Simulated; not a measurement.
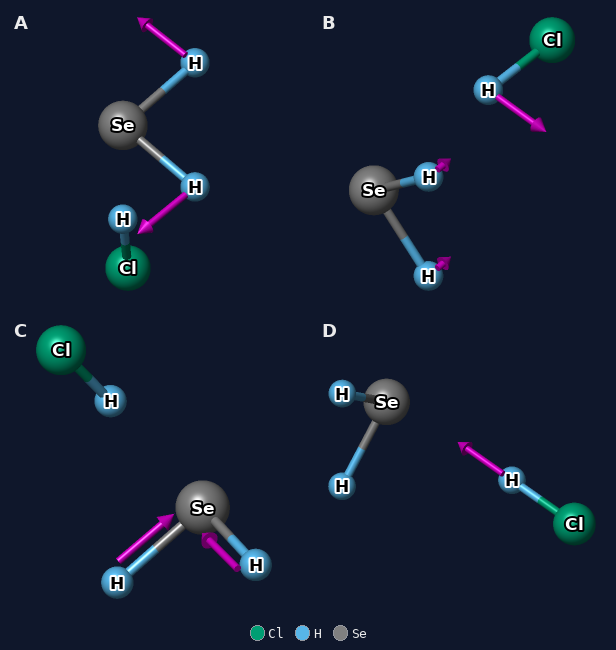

4 normal modes of one molecule or complex, as arrows. Harmonic vibrations computed with RKS PBE0-D4/def2-TZVP at a stationary point of the same level.

### Match the panels to the wavenumbers 424 cm⁻¹, 1060 cm⁻¹, 2454 cm⁻¹, 2714 cm⁻¹.

A: 1060 cm⁻¹, H–Se–H bending
B: 424 cm⁻¹
C: 2454 cm⁻¹, in-phase stretching of 2 Se–H bonds
D: 2714 cm⁻¹, Cl–H stretching

The PBE0-D4/def2-TZVP vibrational analysis behind this (5 atoms in its input) took 32 s on 2 threads of Arm Neoverse V1. The host was shared, and the program was a development build.
